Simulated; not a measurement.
```xyz
4
charge 1, multiplicity 1
C     1.2847   -1.0465    0.8138
C     0.4245   -0.1671    0.3216
Se   -0.4151    1.0902   -0.4831
H    -1.6317    0.3033   -0.8572
```

Work out the structure from the coordinates.

The species is C2HSe(+). Coordination, clear cases only: 1 Se bent.

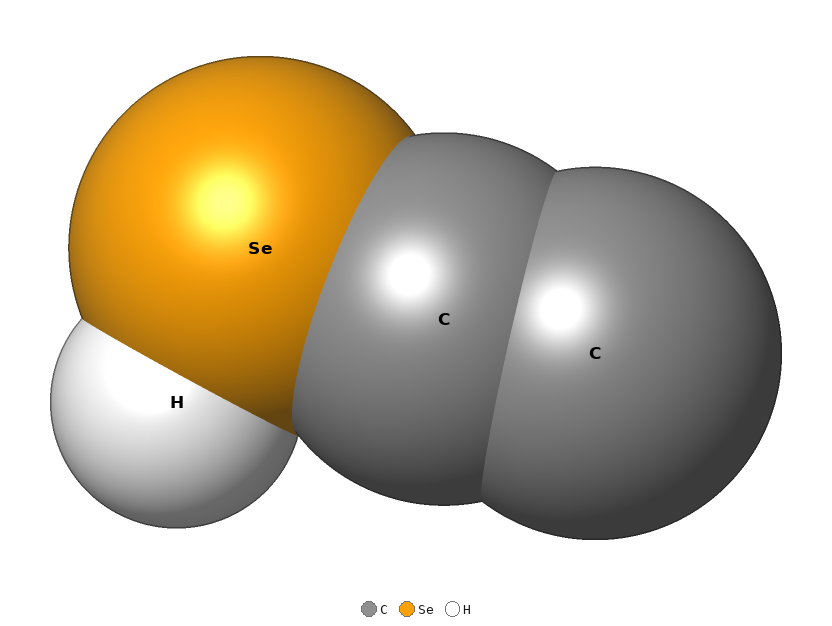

The picture comes from a calculation with the program.

Run time: the wB97M-V/def2-TZVPP run behind this (4 atoms in its input) needed 4.6 s of wall time on 2 threads of Arm Neoverse V1. The host was shared with other jobs. The program was a development build.
